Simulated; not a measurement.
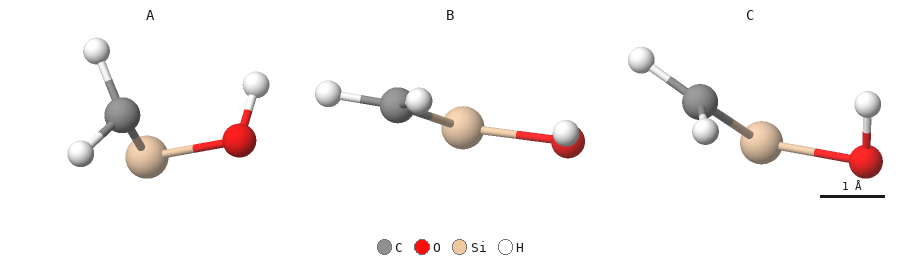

3 geometries from one relaxation of CH$_{3}$OSi (charge −1), in shuffled order. Style: ball-and-stick. Shown from a free direction.

Computed with RKS PBE-D4/def2-SVPD. (force threshold 0.03 eV/Å; at most 250 steps)

Q: Put them in the order of the run, from the start to the converged end.

A: A, C, B. They are steps 0, 5, 13, at +751.2 kJ/mol, +38.8 kJ/mol relative to the last. The largest move after the best rigid fit is that of an H atom, 1.26 Å. Largest moves by element: H 1.26 Å, O 0.75 Å, Si 0.60 Å, C 0.43 Å. Among the contacts that change: C–O 1.889 → 2.825 Å, C–Si 1.425 → 1.777 Å, O–Si 1.768 → 1.793 Å, C–H 1.096 → 1.112 Å. Among the angles between lasting bonds that change: C–Si–O 71.7° → 104.7°, Si–C–H 113.8° → 126.5°, Si–O–H 99.4° → 109.2°. Among other motions, groups turn about O–Si by about 90°. The energy falls by 751.2 kJ/mol in 13 geometry steps. The largest force component goes from 18 to 0.029 eV/Å.

The run behind this (6 atoms in its input) took 14 s on 2 threads of Arm Neoverse V2. The command was `dft run in.yaml --threads 2 --pin off --events-out ev --progress --plain --max-ram 4352MiB`. The host was shared with other jobs. The program was a development build.
